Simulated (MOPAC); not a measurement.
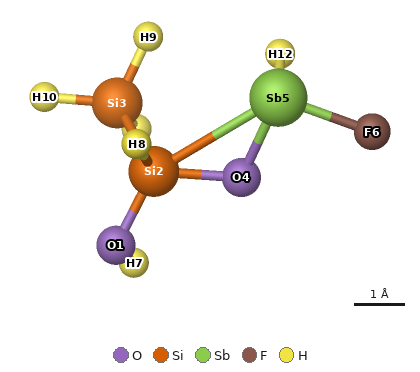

Fig. 1: The structure (ball-and-stick view, seen at a tilt; atoms are numbered from 1 in the order of the input). Sticks mark near contacts.

Property calculation of Si₂SbH₆O₂F

- system: Si₂SbH₆O₂F, multiplicity 3
- method: PM7, unrestricted, dispersion built in, COSMO solvent ethanol (MOPAC 23.2.5)

The geometry is that of the parent species in another charge or spin state. The geometry: force field.

**Input file (run.mop)**
```
EPS=24.9 CHARGE=0 TRIPLET UHF DISP 1SCF MULLIK PM7 AUX(PRECISION=6) THREADS=1
FH6O2SbSi2

O
Si 1 r2
Si 2 r3 1 a3
O 2 r4 1 a4 3 d4
Sb 4 r5 2 a5 1 d5
F 5 r6 4 a6 2 d6
H 1 r7 2 a7 4 d7
H 2 r8 1 a8 7 d8
H 3 r9 2 a9 8 d9
H 3 r10 9 a10 2 d10
H 3 r11 10 a11 9 d11
H 5 r12 4 a12 2 d12

r2 1.679468
r3 2.209081
a3 106.847700
r4 1.763129
a4 112.091910
d4 -118.611760
r5 1.996294
a5 105.978680
d5 -160.129180
r6 2.020442
a6 90.170930
d6 175.697060
r7 0.997520
a7 106.035820
d7 -51.532360
r8 1.461184
a8 110.935780
d8 -174.417750
r9 1.470563
a9 110.859630
d9 60.682540
r10 1.460840
a10 110.206320
d10 124.058230
r11 1.506694
a11 107.686060
d11 -115.716960
r12 1.789803
a12 89.362260
d12 -93.530280
```

Hardware: 1 thread of Arm Neoverse N1, 98 GiB of memory available, shared host.

Command:
```bash
mopac run.mop
```

**Log**
```
MOPAC v23.2.5
PM7 CALCULATION RESULTS

 *  PM7        - The PM7 Hamiltonian to be used
 *  TRIPLET    - SPIN STATE DEFINED AS A TRIPLET
 *  UHF        - UNRESTRICTED HARTREE-FOCK CALCULATION
 *
 *
 *
 *                 CHARGE ON SYSTEM = 0
 *
 *
 *
 *  EPS=24.9   - USE COSMO IMPLICIT SOLVATION MODEL
 *  1SCF       - DO 1 SCF AND THEN STOP
 *  THREADS=1  - MULTI-THREADING NOT USED
 *  AUX        - OUTPUT AUXILIARY INFORMATION
 *  DISP       - PRINT DISPERSION AND HYDROGEN BOND ENERGIES
 *  MULLIK     - THE MULLIKEN ANALYSIS TO BE PERFORMED
EPS=24.9 CHARGE=0 TRIPLET UHF DISP 1SCF MULLIK PM7 AUX(PRECISION=6) THREADS=1 SYMMETRY
 FH6O2SbSi2

  ATOM    CHEMICAL      BOND LENGTH      BOND ANGLE     TWIST ANGLE
 NUMBER    SYMBOL       (ANGSTROMS)      (DEGREES)       (DEGREES)
   (I)                     NA:I           NB:NA:I       NC:NB:NA:I       NA    NB    NC
     1       O          0.00000000       0.0000000       0.0000000        0     0     0
     2      Si          1.67946800  *    0.0000000       0.0000000        1     0     0
     3      Si          2.20908100  *  106.8477000  *    0.0000000        2     1     0
     4       O          1.76312900  *  112.0919100  * -118.6117600  *     2     1     3
     5      Sb          1.99629400  *  105.9786800  * -160.1291800  *     4     2     1
     6       F          2.02044200  *   90.1709300  *  175.6970600  *     5     4     2
     7       H          0.99752000  *  106.0358200  *  -51.5323600  *     1     2     4
     8       H          1.46118400  *  110.9357800  * -174.4177500  *     2     1     7
     9       H          1.47056300  *  110.8596300  *   60.6825400  *     3     2     8
    10       H          1.46084000  *  110.2063200  *  124.0582300  *     3     9     2
    11       H          1.50669400  *  107.6860600  * -115.7169600  *     3    10     9
    12       H          1.78980300  *   89.3622600  *  -93.5302800  *     5     4     2

          CARTESIAN COORDINATES

    NO.       ATOM           X           Y           Z

     1         O          0.0000      0.0000      0.0000
     2        Si          1.6795      0.0000      0.0000
     3        Si          2.3197      2.1143      0.0000
     4         O          2.3426     -0.7823     -1.4342
     5        Sb          4.2216     -1.2738     -0.9729
     6         F          4.4247     -2.1976     -2.7583
     7         H         -0.2756      0.3734     -0.8830
     8         H          2.2016     -0.6512      1.1993
     9         H          3.7866      2.2172     -0.0130
    10         H          1.7729      2.8417      1.1427
    11         H          1.8333      2.7965     -1.2522
    12         H          4.7789      0.2722     -1.6821

           Empirical Formula: H6 O2 Si2 Sb F  =    12 atoms

      MOLECULAR POINT GROUP   :   C1

 TRIPLET STATE CALCULATION

          UHF CALCULATION, NO. OF ALPHA ELECTRONS =   20
                           NO. OF BETA  ELECTRONS =   18

 -------------------------------------------------------------------------------
 EPS=24.9 CHARGE=0 TRIPLET UHF DISP 1SCF MULLIK PM7 AUX(PRECISION=6) THREADS=1 SYMMETRY
 FH6O2SbSi2

     1SCF WAS SPECIFIED, SO BFGS WAS NOT USED
     SCF FIELD WAS ACHIEVED

                              PM7 CALCULATION

          FINAL HEAT OF FORMATION =       -159.81476 KCAL/MOL =    -668.66495 KJ/MOL

          TOTAL ENERGY            =     -33766.11124 KCAL/MOL = ELECTRONIC ENERGY + CORE-CORE REPULSION + SOLVATION ENERGY
          ENERGY OF ATOMS         =      33605.04075 KCAL/MOL
                              SUM =       -161.07050 KCAL/MOL
          DISPERSION ENERGY       =         -0.38755 KCAL/MOL
          MM CORR. FOR Si-O-H     =          1.64329 KCAL/MOL
                              SUM =       -159.81476 KCAL/MOL = FINAL HEAT OF FORMATION

          VAN DER WAALS AREA      =        174.33 SQUARE ANGSTROMS

          TOTAL ENERGY            =      -1464.23717 EV
          ELECTRONIC ENERGY       =      -1446.82261 EV
          CORE-CORE REPULSION     =        -17.41456 EV

          DIELECTRIC ENERGY       =         -0.78633 EV
          COSMO AREA              =        174.33 SQUARE ANGSTROMS
          COSMO VOLUME            =        183.60 CUBIC ANGSTROMS

          IONIZATION POTENTIAL    =          7.435927 EV
          ALPHA SOMO LUMO (EV)    =         -7.436 -0.569
          BETA  SOMO LUMO (EV)    =        -10.203 -3.995
          NO. OF ALPHA ELECTRONS  =         20
          NO. OF BETA  ELECTRONS  =         18
          MOLECULAR WEIGHT        =        234.9656         POINT GROUP:  C1

          MOLECULAR DIMENSIONS (Angstroms)

            Atom       Atom       Distance
            H    10    F     6     6.90249
            H     9    H     7     4.53663
            H     8    H    11     4.01719

          SCF CALCULATIONS        =          2

          WALL-CLOCK TIME         =      0.074 SECONDS
          COMPUTATION TIME        =      0.073 SECONDS

  ATOM    CHEMICAL      BOND LENGTH      BOND ANGLE     TWIST ANGLE
 NUMBER    SYMBOL       (ANGSTROMS)      (DEGREES)       (DEGREES)
   (I)                     NA:I           NB:NA:I       NC:NB:NA:I       NA    NB    NC
     1       O          0.00000000       0.0000000       0.0000000        0     0     0
     2      Si          1.67946800  *    0.0000000       0.0000000        1     0     0
     3      Si          2.20908100  *  106.8477000  *    0.0000000        2     1     0
     4       O          1.76312900  *  112.0919100  * -118.6117600  *     2     1     3
     5      Sb          1.99629400  *  105.9786800  * -160.1291800  *     4     2     1
     6       F          2.02044200  *   90.1709300  *  175.6970600  *     5     4     2
     7       H          0.99752000  *  106.0358200  *  -51.5323600  *     1     2     4
     8       H          1.46118400  *  110.9357800  * -174.4177500  *     2     1     7
     9       H          1.47056300  *  110.8596300  *   60.6825400  *     3     2     8
    10       H          1.46084000  *  110.2063200  *  124.0582300  *     3     9     2
    11       H          1.50669400  *  107.6860600  * -115.7169600  *     3    10     9
    12       H          1.78980300  *   89.3622600  *  -93.5302800  *     5     4     2

                             CARTESIAN COORDINATES

   1    O        0.000000000     0.000000000     0.000000000
   2   Si        1.679468000     0.000000000     0.000000000
   3   Si        2.319723044     2.114264019     0.000000000
   4    O        2.342569244    -0.782325203    -1.434185444
   5   Sb        4.221635665    -1.273766281    -0.972899431
   6    F        4.424719334    -2.197561868    -2.758269033
   7    H       -0.275553190     0.373372843    -0.883011500
   8    H        2.201580197    -0.651247211     1.199305885
   9    H        3.786623982     2.217168459    -0.012955759
  10    H        1.772946620     2.841737610     1.142747226
  11    H        1.833285085     2.796509566    -1.252216409
  12    H        4.778879901     0.272188904    -1.682051183

           Empirical Formula: H6 O2 Si2 Sb F  =    12 atoms

      MOLECULAR POINT GROUP   :   C1

          ALPHA EIGENVALUES
 -38.68141 -34.60023 -29.57129 -28.10436 -20.20201 -17.29069 -16.72179 -16.00263
 -15.35628 -14.83047 -14.65188 -14.28586 -13.80562 -13.50373 -13.01816 -12.67221
 -12.47483 -11.25139 -10.83588  -7.43593  -0.56939  -0.08045   0.29280   1.40223
   1.73831   2.28588   2.46458   4.53803   6.21954   8.31068  17.94952  18.86355
  19.41424  19.93499  20.40096  20.51219  21.03532  21.38331  21.82351  22.02651
  22.64017  23.33081  23.81535  23.91369  24.85651

           BETA EIGENVALUES
 -38.51628 -32.03163 -29.41630 -25.01506 -20.00761 -17.17298 -16.14553 -15.04893
 -14.89308 -14.45942 -14.17650 -13.77932 -13.12938 -12.74541 -12.60038 -12.24836
 -11.72883 -10.20342  -3.99510  -0.28855   0.05427   0.41845   0.81649   1.82847
   2.30663   2.49468   2.73221   4.64774   6.32712   8.42406  18.04779  18.98203
  19.52905  20.01285  20.44586  20.56003  21.15440  21.46290  21.88928  22.15487
  22.76598  23.39977  23.87110  23.95910  24.93015

              NET ATOMIC CHARGES AND DIPOLE CONTRIBUTIONS

  ATOM NO.   TYPE          CHARGE      No. of ELECS.   s-Pop       p-Pop       d-Pop
    1          O          -0.670934        6.6709     1.78657     4.88437
    2         Si           0.114915        3.8851     0.79669     2.81626     0.27214
    3         Si           0.015482        3.9845     0.91387     2.96864     0.10200
    4          O          -0.321486        6.3215     1.82951     4.49198
    5         Sb           0.702381        4.2976     1.90543     2.16496     0.22723
    6          F          -0.591188        7.5912     1.94707     5.64411
    7          H           0.388875        0.6111     0.61113
    8          H           0.129001        0.8710     0.87100
    9          H           0.047363        0.9526     0.95264
   10          H           0.032197        0.9678     0.96780
   11          H           0.051987        0.9480     0.94801
   12          H           0.101407        0.8986     0.89859
 DIPOLE           X         Y         Z       TOTAL
 POINT-CHG.     3.931     5.377     4.900     8.269
 HYBRID        -1.382    -1.147    -0.938     2.027
 SUM            2.549     4.230     3.962     6.331

          ATOMIC ORBITAL ELECTRON POPULATIONS

     Atom    s        px        py        pz      x^2-y^2     xz        z^2       yz        xy
    1  O   1.78657   1.51719   1.85524   1.51194
    2 Si   0.79669   0.66573   1.10664   1.04389   0.06027   0.06391   0.05172   0.03897   0.05726
    3 Si   0.91387   1.01813   0.91232   1.03820   0.03116   0.01092   0.02168   0.02696   0.01128
    4  O   1.82951   1.62705   1.31893   1.54600
    5 Sb   1.90543   0.86071   0.77403   0.53022   0.05190   0.05375   0.03865   0.03708   0.04585
    6  F   1.94707   1.96872   1.91927   1.75613
    7  H   0.61113
    8  H   0.87100
    9  H   0.95264
   10  H   0.96780
   11  H   0.94801
   12  H   0.89859

                    (SZ)    =    1.000000
                    (S**2)  =    2.013915

          ATOMIC ORBITAL SPIN POPULATIONS

    Atom   Total    s     px     py     pz   x^2-y^2  xz     z^2    yz     xy
         Atomic
    1  O  0.0193  0.001  0.003  0.008  0.007
    2 Si  0.2703  0.014  0.019  0.044  0.191  0.003 -0.003  0.003  0.002 -0.001
    3 Si  0.0777  0.004  0.010  0.064 -0.002 -0.000 -0.000  0.000  0.001  0.000
    4  O  0.9623  0.080  0.064  0.509  0.308
    5 Sb  0.4677  0.025  0.347  0.041  0.049 -0.002  0.001  0.002  0.000  0.005
    6  F -0.0000  0.000  0.004 -0.003 -0.001
    7  H  0.0007  0.001
    8  H  0.0042  0.004
    9  H -0.0014 -0.001
   10  H  0.0051  0.005
   11  H  0.0005  0.001
   12  H  0.1936  0.194

           MULLIKEN POPULATION ANALYSIS

        MULLIKEN POPULATIONS AND CHARGES

      NO.  ATOM   POPULATION      CHARGE
        1    O     6.808365     -0.808365
        2   Si     3.630693      0.369307
        3   Si     3.741352      0.258648
        4    O     6.438556     -0.438556
        5   Sb     4.199097      0.800903
        6    F     7.632680     -0.632680
        7    H     0.615698      0.384302
        8    H     0.920809      0.079191
        9    H     1.025825     -0.025825
       10    H     1.048206     -0.048206
       11    H     1.016602     -0.016602
       12    H     0.922115      0.077885

 *                    *
 * JOB ENDED NORMALLY *
 *                    *

 TOTAL JOB TIME:             0.09 SECONDS

 == MOPAC DONE ==
```

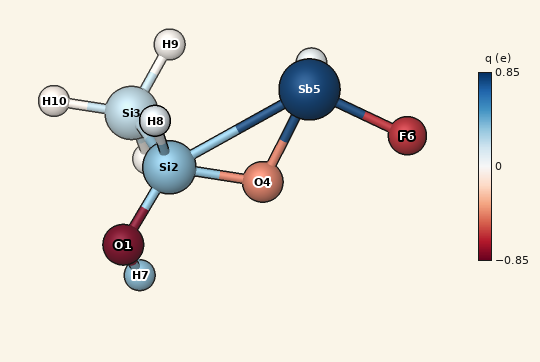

Fig. 2: Mulliken charges, as the colour of each atom (ball-and-stick view, seen at a tilt; atoms are numbered from 1 in the order of the input). By element: O −0.81 to −0.44, Si +0.26 to +0.37, Sb +0.80, F −0.63 and H −0.05 to +0.38 e.

**Summary**

- outcome: converged
- total energy: −53.809724 hartree
- dispersion energy: −0.000618 hartree
- heat of formation: −159.81 kcal/mol
- basis functions: 45
- ⟨S²⟩: 2.014
- dipole moment: 6.33 D
- peak memory: 0.074 GiB

**Notes**

MOPAC's energies along a path are heats of formation.
